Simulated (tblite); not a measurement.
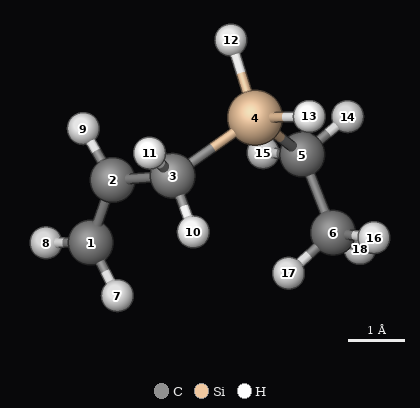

*The structure as given in the input (ball-and-stick view, seen at a tilt; atoms are numbered from 1 in the order of the input).*

Bond lengths as drawn: C–C 1.33 to 1.52 Å, C–H 1.09 to 1.11 Å, C–Si 1.86 to 1.89 Å and H–Si 1.49 to 1.50 Å.

**Run report: C5H12Si, geometry relaxation (part 1 of 4)**

- system: C5H12Si, SMILES C=CC[SiH2]CC
- method: GFN2-xTB geometry optimisation, gas phase (tblite 0.8.0)

It belongs to a series of runs on one base structure; here: constitutional isomer.

### The input
```
{"job": {"kind": "relax", "xc": "GFN2-xTB", "basis": "xTB"}, "charge": 0, "multiplicity": 1}
C      2.042200     1.640500     0.367200
C      1.980100     0.319000     0.197800
C      1.049600    -0.592500     0.957500
Si    -0.190200    -1.508600    -0.131600
C     -1.313400    -0.346500    -1.055100
C     -2.172200     0.578500    -0.207900
H      1.372400     2.165600     1.050600
H      2.752900     2.248600    -0.184600
H      2.688700    -0.158000    -0.483400
H      0.476100    -0.021000     1.710100
H      1.635500    -1.325100     1.504500
H      0.538200    -2.379400    -1.088900
H     -1.023700    -2.404800     0.741000
H     -1.969900    -0.942700    -1.703000
H     -0.701500     0.274500    -1.732300
H     -2.829400     0.012200     0.472100
H     -1.547800     1.241400     0.417000
H     -2.796300     1.204800    -0.842800
```

The first line tells a small driver script what to run in tblite; the rest is the geometry in Å.

Launched with:
```bash
OMP_NUM_THREADS=1 python <driver script> task.json out
```

### The program's output
```
step      E/eV     max force
  0    -503.51387    1.318
  1    -503.56646    0.455
  2    -503.57795    0.400
  3    -503.58297    0.166
  4    -503.58645    0.162
  5    -503.58988    0.154
  6    -503.59153    0.138
  7    -503.59367    0.112
  8    -503.59505    0.097
  9    -503.59607    0.079
 10    -503.59683    0.064
 11    -503.59770    0.088
 12    -503.59857    0.099
 13    -503.59923    0.066
 14    -503.59964    0.051
 15    -503.59998    0.053
 16    -503.60033    0.049
 17    -503.60069    0.053
 18    -503.60101    0.051
 19    -503.60128    0.040
 20    -503.60154    0.045
 21    -503.60181    0.039
 22    -503.60206    0.036
 23    -503.60227    0.039
 24    -503.60245    0.031
 25    -503.60262    0.029
 26    -503.60282    0.038
 27    -503.60308    0.060
 28    -503.60335    0.060
 29    -503.60358    0.035
 30    -503.60376    0.032
 31    -503.60393    0.039
 32    -503.60413    0.060
 33    -503.60437    0.060
 34    -503.60460    0.038
 35    -503.60482    0.039
 36    -503.60504    0.037
 37    -503.60527    0.048
 38    -503.60548    0.039
 39    -503.60567    0.030
 40    -503.60587    0.037
 41    -503.60610    0.044
 42    -503.60632    0.043
 43    -503.60650    0.025
 44    -503.60665    0.030
 45    -503.60684    0.039
 46    -503.60707    0.048
 47    -503.60729    0.037
 48    -503.60743    0.023
 49    -503.60755    0.027
 50    -503.60769    0.034
 51    -503.60785    0.038
 52    -503.60798    0.022
 53    -503.60805    0.020
 54    -503.60813    0.024
 55    -503.60825    0.043
 56    -503.60843    0.052
 57    -503.60864    0.039
 58    -503.60883    0.029
 59    -503.60899    0.029
 60    -503.60916    0.040
 61    -503.60934    0.040
 62    -503.60947    0.024
 63    -503.60956    0.021
 64    -503.60966    0.028
 65    -503.60978    0.035
 66    -503.60990    0.028
 67    -503.60996    0.015
 68    -503.61000    0.015
 69    -503.61003    0.019
 70    -503.61008    0.025
 71    -503.61013    0.019
 72    -503.61016    0.012
 73    -503.61018    0.008
```

### Trajectory as extended XYZ (Å, eV, eV/Å), 45 of the 74 frames kept, from step=0 to step=73
```
18
Properties=species:S:1:pos:R:3:forces:R:3 step=0 energy=-503.51387
C     2.0422    1.6405    0.3672   -0.1650  -0.4550  -0.0770
C     1.9801    0.3190    0.1978    0.0130   0.4190   0.4500
C     1.0496   -0.5925    0.9575    0.1620   0.7440   0.1360
Si   -0.1902   -1.5086   -0.1316    0.0620  -1.2800   0.3090
C    -1.3134   -0.3465   -1.0551   -0.2910   0.5220  -0.8480
C    -2.1722    0.5785   -0.2079   -0.0130   0.1550   0.6410
H     1.3724    2.1656    1.0506    0.2940  -0.2120  -0.2840
H     2.7529    2.2486   -0.1846   -0.2490  -0.1310   0.1690
H     2.6887   -0.1580   -0.4834   -0.3440   0.0290   0.2040
H     0.4761   -0.0210    1.7101    0.3630  -0.0640  -0.2670
H     1.6355   -1.3251    1.5045    0.1380  -0.0840   0.0300
H     0.5382   -2.3794   -1.0889   -0.1200   0.1790   0.1230
H    -1.0237   -2.4048    0.7410    0.2850   0.2950  -0.2350
H    -1.9699   -0.9427   -1.7030    0.0840   0.1500   0.0790
H    -0.7015    0.2745   -1.7323   -0.2160  -0.1480   0.1460
H    -2.8294    0.0122    0.4721    0.2600   0.1650  -0.3080
H    -1.5478    1.2414    0.4170   -0.2410  -0.2950  -0.3150
H    -2.7963    1.2048   -0.8428   -0.0210   0.0110   0.0470
18
Properties=species:S:1:pos:R:3:forces:R:3 step=2 energy=-503.57795
C     2.0387    1.6382    0.3652   -0.0460  -0.3870  -0.0920
C     1.9813    0.3205    0.2095    0.0400   0.3370   0.2100
C     1.0554   -0.5768    0.9597    0.0180  -0.1620  -0.0140
Si   -0.1900   -1.5389   -0.1247   -0.0120   0.0420  -0.0230
C    -1.3193   -0.3364   -1.0702    0.0490  -0.1100   0.1580
C    -2.1732    0.5824   -0.1977    0.0100  -0.0290  -0.1830
H     1.3809    2.1592    1.0424    0.0110  -0.0060  -0.0070
H     2.7445    2.2438   -0.1791   -0.0570   0.0010  -0.0020
H     2.6766   -0.1567   -0.4758   -0.1800  -0.0540   0.0950
H     0.4859   -0.0203    1.7044    0.1240   0.1520   0.0140
H     1.6389   -1.3252    1.5042    0.0510   0.0820  -0.0380
H     0.5356   -2.3754   -1.0862    0.0240  -0.0230  -0.0340
H    -1.0160   -2.3974    0.7354    0.0360  -0.0050   0.0420
H    -1.9698   -0.9385   -1.7030   -0.1000   0.0750  -0.0970
H    -0.7061    0.2730   -1.7311   -0.0070   0.0870  -0.0950
H    -2.8231    0.0153    0.4648    0.0270  -0.0460  -0.0280
H    -1.5525    1.2347    0.4099    0.0510   0.0020  -0.0030
H    -2.7965    1.2049   -0.8393   -0.0410   0.0450   0.0970
18
Properties=species:S:1:pos:R:3:forces:R:3 step=3 energy=-503.58297
C     2.0377    1.6343    0.3637   -0.0350   0.0610  -0.0030
C     1.9822    0.3236    0.2141    0.0060  -0.1270   0.0930
C     1.0569   -0.5775    0.9596   -0.0520  -0.1080  -0.0040
Si   -0.1904   -1.5423   -0.1243    0.0310   0.1580  -0.0420
C    -1.3192   -0.3371   -1.0690    0.0620  -0.0930   0.0390
C    -2.1733    0.5826   -0.2000    0.0430  -0.0520  -0.0780
H     1.3825    2.1579    1.0409   -0.0130   0.0020   0.0130
H     2.7420    2.2428   -0.1781   -0.0310   0.0020  -0.0290
H     2.6716   -0.1572   -0.4729   -0.1270  -0.0610   0.0660
H     0.4892   -0.0176    1.7040    0.1060   0.1210   0.0160
H     1.6402   -1.3237    1.5034    0.0780   0.0420  -0.0080
H     0.5356   -2.3752   -1.0864    0.0340  -0.0400  -0.0490
H    -1.0143   -2.3963    0.7352   -0.0030  -0.0490   0.0820
H    -1.9716   -0.9368   -1.7047   -0.0680   0.0820  -0.0660
H    -0.7068    0.2745   -1.7327   -0.0300   0.0360  -0.0430
H    -2.8218    0.0149    0.4635    0.0180  -0.0460  -0.0220
H    -1.5523    1.2339    0.4090    0.0480   0.0010  -0.0070
H    -2.7971    1.2055   -0.8370   -0.0680   0.0720   0.0410
18
Properties=species:S:1:pos:R:3:forces:R:3 step=5 energy=-503.58988
C     2.0341    1.6324    0.3620   -0.0180   0.0460   0.0400
C     1.9828    0.3207    0.2250   -0.0470  -0.0620  -0.0490
C     1.0556   -0.5815    0.9610   -0.0160   0.0400   0.0930
Si   -0.1888   -1.5405   -0.1255    0.0110   0.0150  -0.0170
C    -1.3169   -0.3407   -1.0697   -0.0420   0.0630  -0.1340
C    -2.1711    0.5808   -0.2046    0.0060   0.0110   0.0440
H     1.3833    2.1568    1.0401   -0.0610   0.0360   0.0530
H     2.7372    2.2416   -0.1789   -0.0040  -0.0050  -0.0550
H     2.6590   -0.1623   -0.4662    0.0200  -0.1040  -0.0270
H     0.5000   -0.0079    1.7040    0.0360   0.0380   0.0450
H     1.6467   -1.3204    1.5027    0.0500  -0.0330   0.0380
H     0.5374   -2.3768   -1.0891    0.0130  -0.0060  -0.0130
H    -1.0116   -2.3973    0.7393    0.0310  -0.0090   0.0370
H    -1.9769   -0.9295   -1.7102   -0.0070   0.0420  -0.0270
H    -0.7100    0.2772   -1.7362   -0.0180  -0.0190  -0.0040
H    -2.8186    0.0118    0.4598    0.0240  -0.0380  -0.0190
H    -1.5497    1.2320    0.4066    0.0290  -0.0240  -0.0240
H    -2.8014    1.2100   -0.8319   -0.0050   0.0090   0.0190
18
Properties=species:S:1:pos:R:3:forces:R:3 step=7 energy=-503.59367
C     2.0304    1.6316    0.3630   -0.0010  -0.0350   0.0160
C     1.9804    0.3174    0.2294   -0.0260   0.0590  -0.0920
C     1.0547   -0.5826    0.9678    0.0410   0.0430   0.0440
Si   -0.1876   -1.5383   -0.1274   -0.0290  -0.0230   0.0100
C    -1.3180   -0.3396   -1.0768   -0.0430   0.0530  -0.0230
C    -2.1696    0.5802   -0.2063   -0.0160   0.0190   0.0190
H     1.3801    2.1581    1.0428   -0.0180  -0.0020   0.0100
H     2.7328    2.2401   -0.1828   -0.0420  -0.0320  -0.0210
H     2.6510   -0.1729   -0.4630    0.0340  -0.0510  -0.0240
H     0.5097    0.0018    1.7080   -0.0260  -0.0120   0.0910
H     1.6541   -1.3199    1.5047   -0.0200  -0.0230   0.0440
H     0.5394   -2.3782   -1.0917   -0.0070   0.0300   0.0230
H    -1.0070   -2.3981    0.7444    0.0560   0.0320  -0.0150
H    -1.9819   -0.9218   -1.7167   -0.0120  -0.0100  -0.0460
H    -0.7127    0.2788   -1.7402    0.0310   0.0200  -0.0520
H    -2.8146    0.0069    0.4561    0.0230  -0.0300   0.0020
H    -1.5455    1.2292    0.4036    0.0300  -0.0200  -0.0020
H    -2.8045    1.2136   -0.8265    0.0230  -0.0180   0.0160
18
Properties=species:S:1:pos:R:3:forces:R:3 step=8 energy=-503.59505
C     2.0290    1.6312    0.3640    0.0010  -0.0460  -0.0060
C     1.9787    0.3167    0.2285   -0.0130   0.0560  -0.0630
C     1.0550   -0.5821    0.9716    0.0320   0.0260   0.0050
Si   -0.1878   -1.5373   -0.1281   -0.0250   0.0040   0.0190
C    -1.3194   -0.3379   -1.0804   -0.0110   0.0170   0.0170
C    -2.1692    0.5803   -0.2065   -0.0080   0.0070  -0.0020
H     1.3781    2.1587    1.0444    0.0110  -0.0270  -0.0160
H     2.7303    2.2388   -0.1851   -0.0530  -0.0310  -0.0080
H     2.6489   -0.1785   -0.4624    0.0140  -0.0080  -0.0090
H     0.5128    0.0054    1.7119   -0.0270  -0.0370   0.0850
H     1.6567   -1.3203    1.5066   -0.0460  -0.0010   0.0340
H     0.5402   -2.3781   -1.0923   -0.0130   0.0410   0.0330
H    -1.0040   -2.3979    0.7463    0.0500   0.0350  -0.0240
H    -1.9840   -0.9190   -1.7203   -0.0090  -0.0150  -0.0440
H    -0.7131    0.2798   -1.7429    0.0320   0.0290  -0.0550
H    -2.8126    0.0041    0.4548    0.0210  -0.0230   0.0120
H    -1.5430    1.2277    0.4024    0.0270  -0.0160   0.0100
H    -2.8053    1.2147   -0.8240    0.0170  -0.0110   0.0120
18
Properties=species:S:1:pos:R:3:forces:R:3 step=10 energy=-503.59683
C     2.0273    1.6298    0.3648   -0.0070  -0.0180  -0.0370
C     1.9758    0.3165    0.2244    0.0000  -0.0280   0.0280
C     1.0561   -0.5800    0.9764   -0.0270  -0.0080  -0.0190
Si   -0.1887   -1.5346   -0.1280    0.0080   0.0610   0.0120
C    -1.3211   -0.3352   -1.0848    0.0350  -0.0220   0.0010
C    -2.1688    0.5805   -0.2063    0.0200  -0.0170  -0.0160
H     1.3763    2.1579    1.0455    0.0260  -0.0460  -0.0270
H     2.7248    2.2361   -0.1886   -0.0310   0.0040  -0.0170
H     2.6474   -0.1850   -0.4626   -0.0230   0.0410   0.0030
H     0.5152    0.0069    1.7205    0.0030  -0.0560   0.0300
H     1.6571   -1.3208    1.5107   -0.0520   0.0260   0.0060
H     0.5403   -2.3757   -1.0911   -0.0100   0.0440   0.0320
H    -0.9983   -2.3961    0.7475    0.0150   0.0150  -0.0050
H    -1.9864   -0.9163   -1.7263    0.0180   0.0050  -0.0110
H    -0.7123    0.2819   -1.7483   -0.0040   0.0080  -0.0170
H    -2.8091   -0.0003    0.4540    0.0200  -0.0050   0.0140
H    -1.5388    1.2251    0.4016    0.0120  -0.0140   0.0150
H    -2.8055    1.2156   -0.8209   -0.0040   0.0080   0.0080
18
Properties=species:S:1:pos:R:3:forces:R:3 step=12 energy=-503.59857
C     2.0251    1.6266    0.3625   -0.0150   0.0220  -0.0380
C     1.9729    0.3146    0.2225    0.0090  -0.0650   0.0740
C     1.0551   -0.5782    0.9800   -0.0500  -0.0210   0.0150
Si   -0.1891   -1.5277   -0.1268    0.0140   0.0400  -0.0090
C    -1.3204   -0.3335   -1.0896    0.0230   0.0020  -0.0330
C    -2.1668    0.5796   -0.2070    0.0280  -0.0140  -0.0030
H     1.3765    2.1533    1.0445   -0.0050  -0.0200   0.0020
H     2.7170    2.2338   -0.1938    0.0120   0.0310  -0.0450
H     2.6445   -0.1881   -0.4629   -0.0280   0.0280  -0.0110
H     0.5174    0.0034    1.7316    0.0060  -0.0220  -0.0200
H     1.6529   -1.3195    1.5152   -0.0170  -0.0070  -0.0120
H     0.5396   -2.3693   -1.0872    0.0120   0.0290   0.0080
H    -0.9913   -2.3928    0.7481   -0.0230  -0.0030   0.0170
H    -1.9869   -0.9134   -1.7330    0.0430   0.0110   0.0210
H    -0.7119    0.2846   -1.7549   -0.0260  -0.0110   0.0200
H    -2.8039   -0.0049    0.4544    0.0240   0.0100  -0.0030
H    -1.5337    1.2211    0.4020   -0.0050  -0.0160   0.0020
H    -2.8057    1.2169   -0.8171   -0.0010   0.0050   0.0130
18
Properties=species:S:1:pos:R:3:forces:R:3 step=13 energy=-503.59923
C     2.0236    1.6251    0.3604   -0.0140   0.0250  -0.0260
C     1.9720    0.3128    0.2239    0.0130  -0.0330   0.0560
C     1.0536   -0.5781    0.9818   -0.0260  -0.0160   0.0280
Si   -0.1890   -1.5240   -0.1265   -0.0010   0.0040  -0.0110
C    -1.3195   -0.3329   -1.0922    0.0060   0.0180  -0.0230
C    -2.1653    0.5788   -0.2077    0.0170  -0.0030   0.0050
H     1.3767    2.1507    1.0439   -0.0180  -0.0040   0.0110
H     2.7136    2.2335   -0.1970    0.0150   0.0240  -0.0480
H     2.6421   -0.1888   -0.4631   -0.0210   0.0070  -0.0160
H     0.5187    0.0016    1.7360   -0.0110   0.0040  -0.0200
H     1.6507   -1.3190    1.5169   -0.0020  -0.0360  -0.0100
H     0.5396   -2.3658   -1.0852    0.0230   0.0190  -0.0040
H    -0.9886   -2.3913    0.7487   -0.0310   0.0000   0.0160
H    -1.9862   -0.9118   -1.7356    0.0400  -0.0010   0.0210
H    -0.7123    0.2857   -1.7576   -0.0150  -0.0040   0.0170
H    -2.8009   -0.0067    0.4543    0.0220   0.0090  -0.0080
H    -1.5316    1.2189    0.4022   -0.0040  -0.0110  -0.0010
H    -2.8059    1.2176   -0.8149    0.0060  -0.0020   0.0140
18
Properties=species:S:1:pos:R:3:forces:R:3 step=15 energy=-503.59998
C     2.0214    1.6243    0.3569   -0.0070   0.0040  -0.0010
C     1.9719    0.3105    0.2280    0.0080   0.0320  -0.0030
C     1.0515   -0.5789    0.9849    0.0250  -0.0010   0.0170
Si   -0.1893   -1.5206   -0.1266   -0.0130  -0.0310   0.0020
C    -1.3182   -0.3315   -1.0950    0.0000   0.0150   0.0150
C    -2.1631    0.5780   -0.2084   -0.0020   0.0110   0.0070
H     1.3760    2.1480    1.0437   -0.0130   0.0120   0.0010
H     2.7105    2.2340   -0.2025   -0.0150  -0.0100  -0.0260
H     2.6382   -0.1893   -0.4637   -0.0120  -0.0140  -0.0060
H     0.5192    0.0005    1.7396   -0.0310   0.0200   0.0010
H     1.6486   -1.3206    1.5180   -0.0010  -0.0530   0.0010
H     0.5410   -2.3614   -1.0837    0.0300   0.0090  -0.0140
H    -0.9875   -2.3896    0.7500   -0.0270   0.0120   0.0000
H    -1.9838   -0.9104   -1.7375    0.0150  -0.0210   0.0020
H    -0.7131    0.2871   -1.7598    0.0150   0.0200  -0.0060
H    -2.7968   -0.0083    0.4539    0.0080  -0.0060  -0.0010
H    -1.5295    1.2164    0.4024    0.0110   0.0050   0.0040
H    -2.8057    1.2183   -0.8118    0.0090  -0.0020   0.0070
18
Properties=species:S:1:pos:R:3:forces:R:3 step=17 energy=-503.60069
C     2.0188    1.6246    0.3536   -0.0020  -0.0150   0.0180
C     1.9723    0.3096    0.2317   -0.0160   0.0280  -0.0340
C     1.0510   -0.5798    0.9891    0.0300   0.0040  -0.0100
Si   -0.1902   -1.5192   -0.1265    0.0140  -0.0150   0.0160
C    -1.3167   -0.3292   -1.0968    0.0160  -0.0110   0.0240
C    -2.1609    0.5779   -0.2083   -0.0030   0.0070   0.0050
H     1.3743    2.1464    1.0436    0.0060   0.0220  -0.0180
H     2.7065    2.2339   -0.2100   -0.0450  -0.0280  -0.0010
H     2.6338   -0.1905   -0.4651   -0.0080  -0.0130   0.0140
H     0.5172    0.0005    1.7427   -0.0080  -0.0010   0.0000
H     1.6461   -1.3264    1.5191   -0.0140  -0.0160   0.0030
H     0.5449   -2.3564   -1.0834    0.0230   0.0030  -0.0100
H    -0.9893   -2.3872    0.7513   -0.0230   0.0150  -0.0140
H    -1.9799   -0.9109   -1.7387   -0.0040  -0.0140  -0.0050
H    -0.7127    0.2897   -1.7619    0.0230   0.0220  -0.0060
H    -2.7924   -0.0101    0.4536   -0.0070  -0.0150   0.0110
H    -1.5267    1.2144    0.4031    0.0180   0.0180   0.0100
H    -2.8049    1.2189   -0.8087    0.0000   0.0090  -0.0040
18
Properties=species:S:1:pos:R:3:forces:R:3 step=18 energy=-503.60101
C     2.0175    1.6247    0.3525   -0.0040  -0.0160   0.0190
C     1.9720    0.3097    0.2324   -0.0260   0.0000  -0.0270
C     1.0514   -0.5800    0.9910    0.0100   0.0000  -0.0160
Si   -0.1902   -1.5189   -0.1261    0.0280   0.0000   0.0130
C    -1.3156   -0.3281   -1.0973    0.0210  -0.0160   0.0140
C    -2.1599    0.5781   -0.2079    0.0030   0.0000   0.0040
H     1.3735    2.1462    1.0431    0.0090   0.0250  -0.0200
H     2.7035    2.2332   -0.2139   -0.0450  -0.0230   0.0020
H     2.6316   -0.1915   -0.4655   -0.0060  -0.0090   0.0180
H     0.5158    0.0003    1.7443    0.0120  -0.0130  -0.0080
H     1.6444   -1.3298    1.5197   -0.0140   0.0090   0.0020
H     0.5474   -2.3538   -1.0834    0.0160   0.0010  -0.0050
H    -0.9907   -2.3856    0.7516   -0.0210   0.0130  -0.0170
H    -1.9779   -0.9115   -1.7394   -0.0020   0.0000   0.0010
H    -0.7120    0.2915   -1.7629    0.0150   0.0100   0.0070
H    -2.7904   -0.0114    0.4537   -0.0080  -0.0100   0.0100
H    -1.5248    1.2139    0.4037    0.0120   0.0160   0.0060
H    -2.8044    1.2193   -0.8073   -0.0010   0.0100  -0.0040
18
Properties=species:S:1:pos:R:3:forces:R:3 step=20 energy=-503.60154
C     2.0150    1.6239    0.3517   -0.0130  -0.0060   0.0040
C     1.9700    0.3092    0.2323   -0.0240  -0.0380   0.0040
C     1.0522   -0.5804    0.9935   -0.0300  -0.0140  -0.0090
Si   -0.1887   -1.5182   -0.1249    0.0190   0.0100  -0.0110
C    -1.3128   -0.3270   -1.0978    0.0110  -0.0020  -0.0050
C    -2.1579    0.5783   -0.2069    0.0130  -0.0080   0.0040
H     1.3725    2.1475    1.0415   -0.0010   0.0240  -0.0050
H     2.6961    2.2309   -0.2204   -0.0180  -0.0010  -0.0090
H     2.6279   -0.1936   -0.4654    0.0030  -0.0030   0.0070
H     0.5146   -0.0010    1.7465    0.0290  -0.0170  -0.0110
H     1.6411   -1.3344    1.5210    0.0040   0.0340   0.0020
H     0.5523   -2.3494   -1.0836    0.0080  -0.0020   0.0050
H    -0.9942   -2.3822    0.7510   -0.0140   0.0080  -0.0210
H    -1.9746   -0.9122   -1.7402    0.0100   0.0220   0.0150
H    -0.7100    0.2947   -1.7640    0.0000  -0.0150   0.0290
H    -2.7874   -0.0139    0.4544    0.0030   0.0100   0.0000
H    -1.5214    1.2138    0.4048   -0.0090   0.0020  -0.0040
H    -2.8035    1.2204   -0.8050    0.0090  -0.0020   0.0050
18
Properties=species:S:1:pos:R:3:forces:R:3 step=22 energy=-503.60206
C     2.0114    1.6220    0.3511   -0.0190   0.0020  -0.0180
C     1.9664    0.3072    0.2326   -0.0010  -0.0140   0.0130
C     1.0512   -0.5821    0.9951   -0.0240  -0.0140   0.0060
Si   -0.1863   -1.5175   -0.1247   -0.0220  -0.0080  -0.0280
C    -1.3093   -0.3262   -1.0978   -0.0080   0.0150   0.0020
C    -2.1552    0.5780   -0.2059    0.0080  -0.0020   0.0040
H     1.3717    2.1506    1.0393   -0.0120   0.0040   0.0060
H     2.6873    2.2283   -0.2271    0.0060   0.0040  -0.0150
H     2.6242   -0.1962   -0.4644    0.0090  -0.0010  -0.0060
H     0.5156   -0.0028    1.7479    0.0030   0.0000   0.0120
H     1.6385   -1.3365    1.5224    0.0270   0.0210   0.0100
H     0.5579   -2.3455   -1.0836    0.0050  -0.0090   0.0080
H    -0.9986   -2.3782    0.7486   -0.0020   0.0020  -0.0250
H    -1.9710   -0.9113   -1.7401    0.0080   0.0200   0.0100
H    -0.7079    0.2970   -1.7632    0.0070  -0.0140   0.0220
H    -2.7842   -0.0156    0.4550    0.0100   0.0180  -0.0030
H    -1.5186    1.2139    0.4056   -0.0130  -0.0060  -0.0030
H    -2.8019    1.2213   -0.8024    0.0180  -0.0170   0.0050
```

Cost: the GFN2-xTB geometry optimisation behind this (18 atoms in its input) needed 0.45 s on one thread of Arm Neoverse V1, with a peak memory of 0.18 GiB. The host was shared with other jobs.
